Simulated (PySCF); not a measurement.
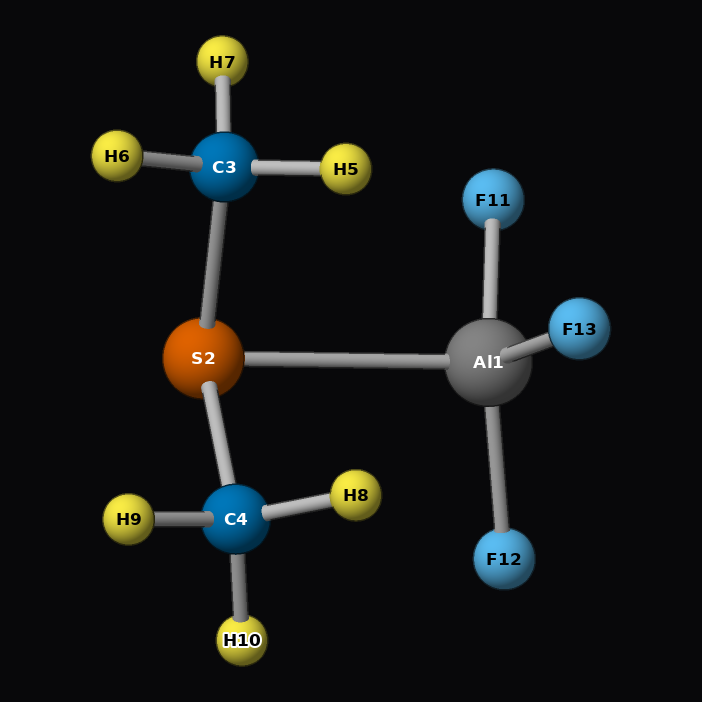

The questions are on ESP-fitted charges. The geometry was computed by an optimisation with PBE0-D3(BJ)/def2-SVP. No frequency run is at hand to confirm it as a minimum. Level of theory: PBE0/pcSseg-1 (pcSseg-2 on Al), gas phase (PySCF 2.14.0).

List the ESP-fitted charges.

```csv
atom,value (e)
Al1,1.23
S2,−0.03
C3,−0.44
C4,−0.44
H5,0.17
H6,0.20
H7,0.19
H8,0.17
H9,0.20
H10,0.20
F11,−0.49
F12,−0.49
F13,−0.48
```

Cost: the PBE0/pcSseg-1 Al:pcSseg-2 NMR shielding run behind this needed 43 s (wall time) on one thread of Intel Xeon at 2.7 GHz. Shared host.
